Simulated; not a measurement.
# Scatterers in a linear Mg-H chain

Which defect blocks the current most, and in which spin?

Calculated with an electronic-structure code; DFT PBE, plane waves, PAW; relaxation of a chain's period, in the first sound run; inputs show where later runs differ.

## Step 1: Starting point

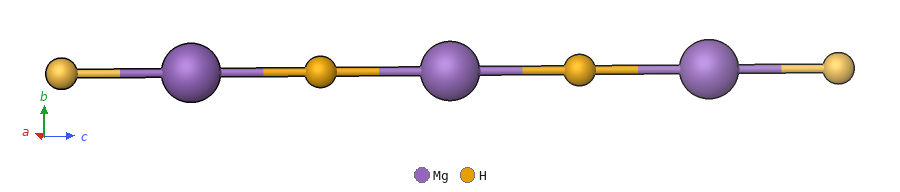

Start, viewed from the side, with the c axis across the page; magnesium purple, hydrogen orange. 1×1×2 cells are drawn. Some periodic images of atoms are drawn too.

The cell holds 2 atoms: 1 Mg and 1 H. Its edges and angles: a = 7.500 Å, b = 7.500 Å, c = 3.337 Å, α = 90.0°, β = 90.0°, γ = 90.0°. Vacuum lies along a and b. The structure's axis is c.

As a file:

```cif
data_structure
_symmetry_space_group_name_H-M 'P 1'
_symmetry_Int_Tables_number 1
_cell_length_a 7.5000
_cell_length_b 7.5000
_cell_length_c 3.3368
_cell_angle_alpha 90.000
_cell_angle_beta 90.000
_cell_angle_gamma 90.000
_cell_volume 187.69
loop_
_atom_site_label
_atom_site_type_symbol
_atom_site_fract_x
_atom_site_fract_y
_atom_site_fract_z
_atom_site_occupancy
Mg1 Mg 0.50000 0.50000 0.00000 1
H2 H 0.50000 0.50000 0.50000 1
```

## Step 2: Relaxing the period

Band widths follow the bond lengths, so the chain is relaxed first. The atoms and the third cell vector are free; the box across stays fixed as vacuum. Moments are seeded so that a magnetic state can form if it lies lower. A Fermi-Dirac smearing is set since the result may be a metal. The pressure printed is a third of the stress's trace over the whole box, vacuum included; only the stress along the axis is relaxed.

File input.yaml:

```yaml
crystal:
  lattice:
    - [7.5, 0.0, 0.0]
    - [0.0, 7.5, 0.0]
    - [0.0, 0.0, 3.3368]
  atoms:
    - { symbol: Mg, position: [0.5, 0.5, 0.0], spin: 0.5 }
    - { symbol: H, position: [0.5, 0.5, 0.5] }
magnetization:
  spin_polarized: true
kpoints:
  mp_grid: { grid: [1, 1, 24] }
scf:
  occupations: { method: fermi_dirac, width: 0.05 }
hamiltonian:
  xc: pbe
relax:
  cell: { fix: [a, b, alpha, beta, gamma] }
  max_steps: 60
```

Run with:

```
$ dft run input.yaml --threads 4 --pin off --max-ram 8192MiB --backend cpu --events-out ev --progress --plain --runs-dir out
```

Numbers of over 12 decimals in the logs are rounded to 6 here.

The program printed:

```text
Engine: dft, x86_64-unknown-linux-gnu
Pseudopotentials: kind: paw
Pseudopotential: Mg, paw, valence charge 10, recommended cutoff 420 eV (normal), Mg.paw
Pseudopotential: H, paw, valence charge 1, recommended cutoff 420 eV (normal), H.paw
Functional definition: PBE
  parameter kappa = 0.804
  parameter beta = 0.066725
  exchange = pbe_x(kappa = kappa, mu = beta*pi^2/3)
  correlation = pbe_c(beta = beta)
Crystal: 2 atoms, lattice volume = 187.695 Å³
Basis set: ecut = 420 eV, 3691 PW (Γ), exchange–correlation on 108×108×48 points (8 copies of the dense FFT grid, shifted against one another)
Bands: 10, of which v1, the nominal top of the filled ones, is band 6 counted from 1 (5 counted from 0)
Symmetry: 16 space group operations
Space group: P4/mmm (ITA 123), of the structure as read, at distance tolerance 5.7e-5 Å
Magnetic group: BNS 123.339 (UNI 999), of the structure as read, at distance tolerance 5.7e-5 Å
k-points: 13 of 24
Non-local potential: Mg, projectors of the file, l = 0: 3, l = 1: 2, l = 2: 1
Non-local potential: H, projectors of the file, l = 0: 2, l = 1: 1
PAW form: soft (Blöchl's): semilocal exchange-correlation on the pseudo side does not see the compensation charge
PAW one-centre angular grid: Mg, 110 points (default); XC on 64 Gauss nodes
PAW one-centre angular grid: H, 110 points (default); XC on 64 Gauss nodes
Initial density: superposition of atomic densities (neutral atoms: chi_scale 0, normalization atom)
Starting moments: Σ|m| = 0.5 μB on 1 of 2 sites
Initial wavefunctions: pseudopotential atomic-orbital guess
Functional: x = pbe(κ = 0.804, μ = 0.219515), c = pbe(β = 0.066725)
SCF iter   1: F=—  HF=-1938.132341 eV  |F-HF|=—  |Δ(HF+E_count)|=         —  Δρ=2.32e-2 (↑2.32e-2 ↓2.27e-2)  dr2=2.17e0  dr2_m=5.04e-1  M=0.131 μB ∫|m|=0.131 μB  β_m=0.30  ethr=3.10e-3  ⟨swp⟩=5.9  Hψ=1830  notcnv=0
preconditioner: auto → LDOS  [metal: Δε(μ)=0.028 eV  Ē_g=2.594 eV  σ=0.050 eV  W_gap=0.14  n_scr=12 (ndim 8)  ℏωp=2.7 eV  f_vac=0.601  D(μ)=2.59/eV (n_scr^D=8)]
spin=Collinear: LDOS preconditioning applied to the charge; magnetization (m = ρ↑ − ρ↓) channel mixes plain (no charge-response kernel on spin).
SCF iter   2: F=—  HF=-1937.872174 eV  |F-HF|=—  |Δ(HF+E_count)|=   2.60e-1  Δρ=1.74e-2 (↑1.74e-2 ↓1.69e-2)  dr2=1.43e0  dr2_m=2.52e-1  M=0.141 μB ∫|m|=0.141 μB  β_m=0.30  ethr=3.10e-3  ⟨swp⟩=2.0  Hψ=551  notcnv=0
SCF iter   3: F=—  HF=-1937.180312 eV  |F-HF|=—  |Δ(HF+E_count)|=   6.92e-1  Δρ=9.65e-3 (↑9.65e-3 ↓9.42e-3)  dr2=7.72e-2  dr2_m=1.26e-1  M=0.185 μB ∫|m|=0.185 μB  β_m=0.30  ethr=3.10e-3  ⟨swp⟩=3.2  Hψ=494  notcnv=0
SCF iter   4: F=—  HF=-1937.299452 eV  |F-HF|=—  |Δ(HF+E_count)|=   1.19e-1  Δρ=6.60e-3 (↑6.60e-3 ↓6.57e-3)  dr2=4.73e-2  dr2_m=6.29e-2  M=0.200 μB ∫|m|=0.200 μB  β_m=0.30  ethr=7.02e-4  ⟨swp⟩=2.3  Hψ=458  notcnv=0
SCF iter   5: F=—  HF=-1937.352553 eV  |F-HF|=—  |Δ(HF+E_count)|=   5.31e-2  Δρ=4.47e-3 (↑4.16e-3 ↓4.47e-3)  dr2=3.90e-3  dr2_m=3.15e-2  M=0.218 μB ∫|m|=0.218 μB  β_m=0.30  ethr=4.30e-4  ⟨swp⟩=2.8  Hψ=442  notcnv=0
SCF iter   6: F=—  HF=-1937.362308 eV  |F-HF|=—  |Δ(HF+E_count)|=   9.75e-3  Δρ=3.04e-3 (↑3.04e-3 ↓3.03e-3)  dr2=2.20e-3  dr2_m=1.57e-2  M=0.243 μB ∫|m|=0.243 μB  β_m=0.30  ethr=3.54e-5  ⟨swp⟩=2.2  Hψ=406  notcnv=0
SCF iter   7: F=—  HF=-1937.367732 eV  |F-HF|=—  |Δ(HF+E_count)|=   5.42e-3  Δρ=2.27e-3 (↑2.27e-3 ↓2.02e-3)  dr2=5.75e-4  dr2_m=7.90e-3  M=0.273 μB ∫|m|=0.273 μB  β_m=0.30  ethr=2.00e-5  ⟨swp⟩=2.0  Hψ=416  notcnv=0
SCF iter   8: F=—  HF=-1937.370663 eV  |F-HF|=—  |Δ(HF+E_count)|=   2.93e-3  Δρ=1.56e-3 (↑1.50e-3 ↓1.56e-3)  dr2=1.74e-4  dr2_m=4.02e-3  M=0.303 μB ∫|m|=0.303 μB  β_m=1.00  ethr=5.23e-6  ⟨swp⟩=2.1  Hψ=464  notcnv=0
SCF iter   9: F=—  HF=-1937.374254 eV  |F-HF|=—  |Δ(HF+E_count)|=   3.59e-3  Δρ=3.95e-4 (↑3.69e-4 ↓3.95e-4)  dr2=1.17e-4  dr2_m=2.31e-4  M=0.383 μB ∫|m|=0.383 μB  β_m=1.00  ethr=1.59e-6  ⟨swp⟩=2.0  Hψ=522  notcnv=0
SCF iter  10: F=—  HF=-1937.378007 eV  |F-HF|=—  |Δ(HF+E_count)|=   3.75e-3  Δρ=2.79e-4 (↑2.19e-4 ↓2.79e-4)  dr2=1.96e-4  dr2_m=8.41e-5  M=0.427 μB ∫|m|=0.427 μB  β_m=1.00  ethr=1.07e-6  ⟨swp⟩=3.2  Hψ=549  notcnv=0
SCF iter  11: F=—  HF=-1937.379249 eV  |F-HF|=—  |Δ(HF+E_count)|=   1.24e-3  Δρ=2.41e-4 (↑1.82e-4 ↓2.41e-4)  dr2=4.13e-4  dr2_m=3.48e-5  M=0.453 μB ∫|m|=0.453 μB  β_m=1.00  ethr=1.07e-6  ⟨swp⟩=2.1  Hψ=396  notcnv=0
SCF iter  12: F=—  HF=-1937.379947 eV  |F-HF|=—  |Δ(HF+E_count)|=   6.99e-4  Δρ=1.98e-4 (↑1.39e-4 ↓1.98e-4)  dr2=3.28e-4  dr2_m=2.13e-5  M=0.474 μB ∫|m|=0.474 μB  β_m=0.30  ethr=1.07e-6  ⟨swp⟩=2.5  Hψ=444  notcnv=0
Mixer restart at iter 12: flushing history
spin-set hold released at iteration 12 (site moments contracting): the magnetisation degrees of freedom join the quasi-Newton model from the next iteration; the mixer history was flushed
SCF iter  13: F=—  HF=-1937.380088 eV  |F-HF|=—  |Δ(HF+E_count)|=   1.40e-4  Δρ=1.73e-4 (↑1.16e-4 ↓1.73e-4)  dr2=2.38e-4  dr2_m=1.73e-5  M=0.478 μB ∫|m|=0.478 μB  β_m=0.64  ethr=1.07e-6  ⟨swp⟩=1.5  Hψ=285  notcnv=0
SCF iter  14: F=—  HF=-1937.380454 eV  |F-HF|=—  |Δ(HF+E_count)|=   3.67e-4  Δρ=1.00e-4 (↑5.18e-5 ↓1.00e-4)  dr2=5.18e-5  dr2_m=7.62e-6  M=0.502 μB ∫|m|=0.502 μB  β_m=0.82  ethr=1.07e-6  ⟨swp⟩=2.5  Hψ=448  notcnv=0
SCF iter  15: F=—  HF=-1937.380691 eV  |F-HF|=—  |Δ(HF+E_count)|=   2.37e-4  Δρ=4.54e-5 (↑3.32e-5 ↓4.54e-5)  dr2=6.30e-6  dr2_m=2.10e-6  M=0.533 μB ∫|m|=0.533 μB  β_m=0.86  ethr=4.71e-7  ⟨swp⟩=2.3  Hψ=450  notcnv=0
SCF iter  16: F=—  HF=-1937.380728 eV  |F-HF|=—  |Δ(HF+E_count)|=   3.65e-5  Δρ=1.30e-5 (↑1.30e-5 ↓1.22e-5)  dr2=8.72e-7  dr2_m=1.48e-7  M=0.547 μB ∫|m|=0.547 μB  β_m=0.92  ethr=5.72e-8  ⟨swp⟩=2.8  Hψ=476  notcnv=0
SCF iter  17: F=—  HF=-1937.380730 eV  |F-HF|=—  |Δ(HF+E_count)|=   2.39e-6  Δρ=4.86e-6 (↑4.86e-6 ↓3.60e-6)  dr2=1.64e-7  dr2_m=7.75e-9  M=0.549 μB ∫|m|=0.549 μB  β_m=0.96  ethr=7.93e-9  ⟨swp⟩=2.0  Hψ=419  notcnv=0
SCF iter  18: F=—  HF=-1937.380730 eV  |F-HF|=—  |Δ(HF+E_count)|=   5.04e-7  Δρ=7.23e-7 (↑6.73e-7 ↓7.23e-7)  dr2=6.07e-9  dr2_m=4.62e-10  M=0.548 μB ∫|m|=0.548 μB  β_m=0.98  ethr=9.09e-10  ⟨swp⟩=4.2  Hψ=720  notcnv=0
SCF iter  19: F=—  HF=-1937.380730 eV  |F-HF|=—  |Δ(HF+E_count)|=  7.28e-12  Δρ=4.12e-7 (↑4.12e-7 ↓4.08e-7)  dr2=2.31e-10  dr2_m=2.52e-10  M=0.549 μB ∫|m|=0.549 μB  β_m=0.99  ethr=5.52e-11  ⟨swp⟩=3.8  Hψ=625  notcnv=0
SCF iter  20: F=—  HF=-1937.380730 eV  |F-HF|=—  |Δ(HF+E_count)|=   5.84e-9  Δρ=1.59e-7 (↑1.45e-7 ↓1.59e-7)  dr2=2.17e-11  dr2_m=3.67e-11  M=0.548 μB ∫|m|=0.548 μB  β_m=0.99  ethr=2.10e-12  ⟨swp⟩=3.0  Hψ=553  notcnv=0
[...]
relax step   7: F+E_penalty+E_count = -1938.00980255 eV  Δ(F+E_penalty+E_count) = -7.923e-3 eV  max|allowed force component| = 2.978e-29 eV/Å  Δτ_max = 0.0000 Å  P = -0.079 GPa  Ω = 225.170 Å³  fix = [a, b, alpha, beta, gamma]  reactions: a -0.179, b -0.179 GPa  stress off target by 1.22e-1 GPa on what of the cell is left free  SCF on the basis re-selected at this cell (its energy is not comparable with the rows above)  (10 SCF iters)
[...]
relax step   8: F+E_penalty+E_count = -1938.01020882 eV  Δ(F+E_penalty+E_count) = -4.063e-4 eV  max|allowed force component| = 3.057e-29 eV/Å  Δτ_max = 0.0000 Å  P = -0.114 GPa  Ω = 226.272 Å³  energy of the carried Pulay correction = -5.169e-5 eV  fix = [a, b, alpha, beta, gamma]  reactions: a -0.177, b -0.177 GPa  (6 SCF iters, dr2 threshold 3.72e-8 eV, accepted)
iter 1 solved again at ethr=2.12e-6 eV; its pass at ethr=3.10e-3 eV (dr2=2.34e-4 eV) is discarded
SCF iter   1: F=—  HF=-1938.009894 eV  |F-HF|=—  |Δ(HF+E_count)|=         —  Δρ=1.06e-5 (↑1.06e-5 ↓1.06e-5)  dr2=7.83e-7  dr2_m=9.18e-12  M=-0.000 μB ∫|m|=0.000 μB  β_m=0.30  ethr=2.12e-6  ⟨swp⟩=2.3  Hψ=2518  notcnv=0
eigensolver tolerance schedule: the retry pair's looser diagonalisation over-reported the residual by 297.45 of it (diagonalisation noise at 0.26 of the residual, at the tolerance the schedule requests for it); recorded, not acted on — ethr = c·dr2/N_el stays at c = 1.0e-1
preconditioner: auto → none  [metal: Δε(μ)=0.300 eV  Ē_g=5.716 eV  σ=0.050 eV  W_gap=0.50  n_scr=10 (ndim 8)  ℏωp=4.3 eV  f_vac=0.647  D(μ)=0.86/eV (n_scr^D=0)]
SCF iter   2: F=—  HF=-1938.009992 eV  |F-HF|=—  |Δ(HF+E_count)|=   9.82e-5  Δρ=7.23e-6 (↑7.23e-6 ↓7.23e-6)  dr2=6.85e-8  dr2_m=5.25e-12  M=-0.000 μB ∫|m|=0.000 μB  β_m=0.35  ethr=7.11e-9  ⟨swp⟩=2.6  Hψ=428  notcnv=0
SCF iter   3: F=—  HF=-1938.010093 eV  |F-HF|=—  |Δ(HF+E_count)|=   1.00e-4  Δρ=4.15e-6 (↑4.15e-6 ↓4.14e-6)  dr2=6.58e-8  dr2_m=2.09e-12  M=-0.000 μB ∫|m|=0.000 μB  β_m=0.56  ethr=6.23e-10  ⟨swp⟩=2.8  Hψ=428  notcnv=0
SCF iter   4: F=—  HF=-1938.010170 eV  |F-HF|=—  |Δ(HF+E_count)|=   7.76e-5  Δρ=2.13e-6 (↑2.13e-6 ↓2.12e-6)  dr2=1.05e-7  dr2_m=7.74e-13  M=-0.000 μB ∫|m|=0.000 μB  β_m=0.78  ethr=5.99e-10  ⟨swp⟩=2.8  Hψ=442  notcnv=0
SCF iter   5: F=—  HF=-1938.010205 eV  |F-HF|=—  |Δ(HF+E_count)|=   3.49e-5  Δρ=7.58e-7 (↑7.58e-7 ↓7.46e-7)  dr2=3.18e-8  dr2_m=1.85e-13  M=-0.000 μB ∫|m|=0.000 μB  β_m=0.89  ethr=5.99e-10  ⟨swp⟩=2.5  Hψ=410  notcnv=0
SCF iter   6: F=—  HF=-1938.010208 eV  |F-HF|=—  |Δ(HF+E_count)|=   2.47e-6  Δρ=2.02e-7 (↑2.02e-7 ↓1.97e-7)  dr2=2.63e-9  dr2_m=2.44e-14  M=-0.000 μB ∫|m|=0.000 μB  β_m=0.86  ethr=2.89e-10  ⟨swp⟩=2.2  Hψ=308  notcnv=0
SCF iter   7: F=—  HF=-1938.010208 eV  |F-HF|=—  |Δ(HF+E_count)|=   3.12e-8  Δρ=7.34e-8 (↑7.34e-8 ↓7.05e-8)  dr2=2.58e-10  dr2_m=8.52e-15  M=-0.000 μB ∫|m|=0.000 μB  β_m=0.93  ethr=2.39e-11  ⟨swp⟩=2.0  Hψ=304  notcnv=0
SCF iter   8: F=—  HF=-1938.010270 eV  |F-HF|=—  |Δ(HF+E_count)|=   6.22e-5  Δρ=2.96e-7 (↑2.95e-7 ↓2.96e-7)  dr2=4.57e-9  dr2_m=2.62e-15  M=-0.000 μB ∫|m|=0.000 μB  β_m=0.93  ethr=2.34e-12  ⟨swp⟩=3.8  Hψ=483  notcnv=0
SCF iter   9: F=—  HF=-1938.010270 eV  |F-HF|=—  |Δ(HF+E_count)|=   1.02e-9  Δρ=2.57e-7 (↑2.56e-7 ↓2.57e-7)  dr2=3.34e-9  dr2_m=2.07e-15  M=-0.000 μB ∫|m|=0.000 μB  β_m=0.94  ethr=2.34e-12  ⟨swp⟩=2.0  Hψ=302  notcnv=0
SCF iter  10: F=—  HF=-1938.010270 eV  |F-HF|=—  |Δ(HF+E_count)|=  2.72e-10  Δρ=1.34e-7 (↑1.32e-7 ↓1.34e-7)  dr2=7.41e-10  dr2_m=4.42e-15  M=-0.000 μB ∫|m|=0.000 μB  β_m=0.97  ethr=2.34e-12  ⟨swp⟩=2.2  Hψ=316  notcnv=0
SCF iter  11: F=—  HF=-1938.010270 eV  |F-HF|=—  |Δ(HF+E_count)|=  7.97e-10  Δρ=1.08e-7 (↑1.08e-7 ↓1.08e-7)  dr2=6.27e-10  dr2_m=1.02e-15  M=-0.000 μB ∫|m|=0.000 μB  β_m=0.99  ethr=2.34e-12  ⟨swp⟩=2.0  Hψ=300  notcnv=0
SCF iter  12: F=—  HF=-1938.010270 eV  |F-HF|=—  |Δ(HF+E_count)|=  7.66e-11  Δρ=4.29e-8 (↑4.25e-8 ↓4.29e-8)  dr2=9.57e-11  dr2_m=5.11e-16  M=-0.000 μB ∫|m|=0.000 μB  β_m=0.77  ethr=2.34e-12  ⟨swp⟩=2.0  Hψ=304  notcnv=0
SCF iter  13: F=-1938.010270 eV  HF=-1938.010270 eV  |F-HF|=1.82e-12  |Δ(HF+E_count)|=  1.27e-11  Δρ=1.42e-8 (↑1.42e-8 ↓1.41e-8)  dr2=2.00e-12  dr2_m=6.24e-17  M=-0.000 μB ∫|m|=0.000 μB  ethr=1.00e-12  ⟨swp⟩=3.9  Hψ=990  notcnv=0
the starting moments were not kept: the SCF closed with an absolute magnetisation of 4.3e-9 μB, where they sum to 0.5 μB in size (1 site). That is at most 0.1 of that sum. Measured as dr2_m measures the in/out step, that magnetisation stands 1.5e-18 eV from none, at or under the dr2_threshold of 2.0e-11 eV: it is no larger than a step whose dr2_m would equal this threshold.
SCF 9 converged in 13 iterations: F = -1938.010270 eV  dr2 = 2.00e-12
relax step   9: F+E_penalty+E_count = -1938.01026992 eV  Δ(F+E_penalty+E_count) = -6.110e-5 eV  max|allowed force component| = 4.418e-29 eV/Å  Δτ_max = 0.0000 Å  P = -0.114 GPa  Ω = 226.272 Å³  fix = [a, b, alpha, beta, gamma]  reactions: a -0.177, b -0.177 GPa  stress off target by 1.21e-2 GPa on what of the cell is left free  SCF on the basis re-selected at this cell (its energy is not comparable with the rows above)  (13 SCF iters)
basis re-selected at this cell: Δ(F+E_penalty+E_count) = -6.110e-5 eV, ΔP = -0.000 GPa vs the last step (what re-selecting the basis moved, of the pressure what is left beyond the Pulay correction that the steps carried, after the strain that the cell walked since its last selection, with what the two solves' SCF thresholds leave and, on support functions, any second-order correction that the steps lacked; it is no m [...]
SCF converged after 13 iterations
Magnetization: -0.0000 μB (5.5000 up, 5.5000 down)
Absolute magnetization: 0.0000 μB (∫|ρ↑−ρ↓|, with the PAW one-centre terms)
Spin contamination: 0.0000 ħ² per cell (⟨S²⟩ above its minimum at these occupations)
Per-site moments (μB) at R_I (Å): [(-3.0159169247448637e-10, 0.829663), (-6.915765351023981e-10, 0.829663)]
Free energy (F): -1938.010270 eV
Harris-Foulkes:  -1938.010270 eV  (|F-HF|=1.82e-12)
Internal energy: -1938.004122 eV  (E = F + TS)
E sigma→0 (E₀):  -1938.007196 eV
Entropy (-TS):   -0.006148 eV (-3.074 meV/atom)
Fermi energy:    -1.368038 eV
--- Per-component energies (eV) ---
  E_band       = -443.527508
  E_kinetic    = 86.040915
  E_local      = -2537.069357  (includes V_loc(G=0)·N_el)
  E_nonlocal   = 98.298855
  E_hartree    = 992.630022
  E_xc         = -35.243910
  E_vxc        = -45.321096  (∫ρ·V_xc dr)
  E_paw        = -293.890740  (= ΣΔE_a)
  E_vpaw       = -30.735687  (= ΣTr[D̂ρ^β])
  E_aug_tail   = -0.001097  (compensation charges beyond the density's cutoff)
  E_ewald      = -248.768811
  E_smearing   = -0.006148  (= −TS)
  E_closure    = 0.000000  (closes the sum)
  Σ components = -1938.010270   (vs F -1938.010270, Δ=0.00e0)
--- Forces (eV/Å), atoms counted from 1 ---
  atom   1  Mg     0.00000000     0.00000000     0.00000000
  atom   2  H      0.00000000     0.00000000     0.00000000
  max |Σ_I F_I| component: 8.84e-29 eV/Å
--- Stress (GPa, compression-positive) ---
       -0.177496       0.000000       0.000000
        0.000000      -0.177496       0.000000
        0.000000       0.000000       0.012097
  P = ⅓ Tr σ = -0.1143 GPa (-1.143 kbar)
--- Relaxed structure (7 steps of the walk, 7 accepted, 2 SCFs on fresh bases) ---
  F+E_penalty+E_count = -1938.01026992 eV   max|allowed force component| = 4.418e-29 eV/Å   (the final SCF, on the basis selected at the relaxed cell)
  cell:  # Å, volume = 226.2718 Å³
    - [7.5, 0.0, 0.0]
    - [0.0, 7.5, 0.0]
    - [0.0, 0.0, 4.022610]
  atoms:
    - { symbol: Mg, position: [0.5, 0.5, 0.0] }
    - { symbol: H, position: [0.5, 0.5, 0.5] }
```

Elapsed: 4.1 s, on 4 threads of AMD EPYC 9R45, shared host; peak memory 0.5 GiB; 14 s of CPU time.

Relaxation path:

```
step  energy less that of the first step (eV)  largest force component (eV/Å)  pressure (GPa)  volume (Å³)
   1                                   0.0000                          0.0000            1.64       187.69
   2                                  -0.2682                          0.0000            1.32       196.73
   3                                  -0.4696                          0.0000            0.76       205.88
   4                                  -0.5816                          0.0000            0.29       215.03
   5                                  -0.6195                          0.0000           -0.04       223.23
   6                                  -0.6211                          0.0000           -0.11       225.17
  7*                                  -0.6291                          0.0000           -0.08       225.17
   8                                  -0.6295                          0.0000           -0.11       226.27
  9*                                  -0.6295                          0.0000           -0.11       226.27
```

Relaxation steps marked * repeat the geometry before them on a plane-wave basis chosen anew for their cell, so energy and pressure can jump there.

The run keeps the 16 symmetry operations that it works with, so distortions that break them were not tested.

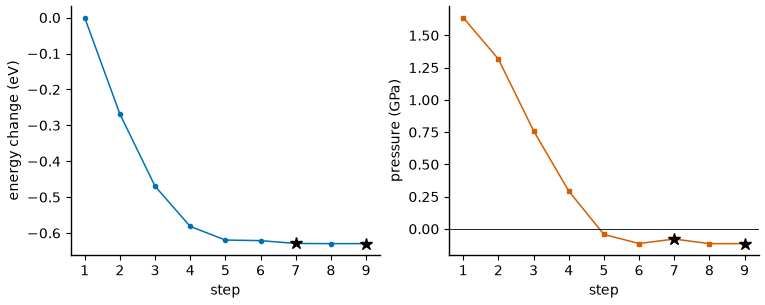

Energy and pressure along the relaxation. Stars mark steps on a basis chosen anew.

```
cell as run  before  after   change
      c (Å)   3.337  4.023  +20.6 %
```

The relaxed structure:

```xyz
2
Lattice="7.5000 0.0000 0.0000 0.0000 7.5000 0.0000 0.0000 0.0000 4.0226" Properties=species:S:1:pos:R:3
Mg    3.7500    3.7500    0.0000
H     3.7500    3.7500    2.0113
```

Numbers from this step:

```yaml
energy_at_zero_smearing: -1938.0072 eV
cell_length_along_the_wire: 4.023 Å
```

The cell's length comes to 4.023 Å with no moment. That is +21 % against the start, more than a small adjustment.

The cell grew by 20.6 % in its periodic edges.

[end of part 1 of 4]

[Logs are printed without paths, hosts, clocks, repeated set-up lines and the standing remarks that a program may print on its own settings, such as how far it seeks lower states.]

[Hosts, paths, dates, database ids (printed as entryN), source tags and the programs' standing remarks are cut or masked in the printed files.]
